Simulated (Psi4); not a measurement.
**SiO$_{2}$: field calculation**

System: SiO$_{2}$, SMILES O=[Si]=O.
Method: OMP2/jun-cc-pV(D+d)Z, RHF, in an applied electric field (Psi4 1.11).

The geometry comes from this level: GFN2-xTB.

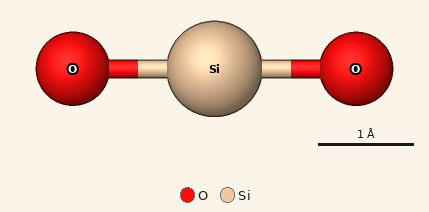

Fig. 1: The input geometry (ball-and-stick view, seen on its broad side). Bond lengths as drawn: O–Si 1.49 Å.

Input file (run.py)
```python
import psi4

psi4.set_memory('1600 MB')
psi4.set_num_threads(1)
psi4.core.set_output_file('output.dat', False)

with open('o2si.xyz') as f:
    atoms = ''.join(f.readlines()[2:])
m = psi4.geometry('0 1\n' + atoms + 'symmetry c1\nno_reorient\nno_com')

options = {'basis': 'jun-cc-p(D+d)Z', 'reference': 'rhf', 'scf_type': 'df', 'freeze_core': True, 'mp2_type': 'df', 'perturb_h': True, 'perturb_with': 'dipole', 'perturb_dipole': [0.002, 0.0, 0.0]}
psi4.set_options(options)

e, wfn = psi4.energy('omp2', molecule=m, return_wfn=True)
print(f'total energy {e:.8f} hartree = {e * 27.211386:.5f} eV')
```

File o2si.xyz
```
3
O2Si
O      0.691230     1.217290     0.513740
Si    -0.000730     0.000440    -0.000160
O     -0.690510    -1.217740    -0.513580
```

Run on 1 thread of Intel Xeon (Granite Rapids), 16 GiB of memory available, shared host.

Launched with:
```bash
python run.py
```

The program's output
```
For method 'OMP2', SCF Algorithm Type (re)set to DISK_DF.
```

Standard output
```
QcdbException BasisSetNotFound: BasisSet::construct: Unable to find a basis set for atom 1 for key BASIS among:
  Shell Entries: ['O']
  Basis Sets: [('JUN-CC-P(D+D)Z', 'JUN-CC-P(D+D)Z', None)]
  File Path: ., ., ./share/psi4/basis
  Input Blocks:

Traceback (most recent call last):
  [frames left out]
psi4.driver.qcdb.exceptions.BasisSetNotFound: BasisSet::construct: Unable to find a basis set for atom 1 for key BASIS among:
  Shell Entries: ['O']
  Basis Sets: [('JUN-CC-P(D+D)Z', 'JUN-CC-P(D+D)Z', None)]
  File Path: ., ., ./share/psi4/basis
  Input Blocks:
```

What the run reported

- outcome: refused by the program

What went wrong

Some settings of this run were drawn to be unusual or wrong (basis set to jun-cc-p(D+d)Z (from jun-cc-pV(D+d)Z)). The program refused the input: “QcdbException BasisSetNotFound: BasisSet::construct: Unable to find a basis set for atom 1 for key BASIS among:”

The Psi4 run behind this (3 atoms in its input) lasted 1.1 s of wall time on one thread of Intel Xeon 6975P-C (Granite Rapids). The machine was shared with other jobs, which can slow a run.
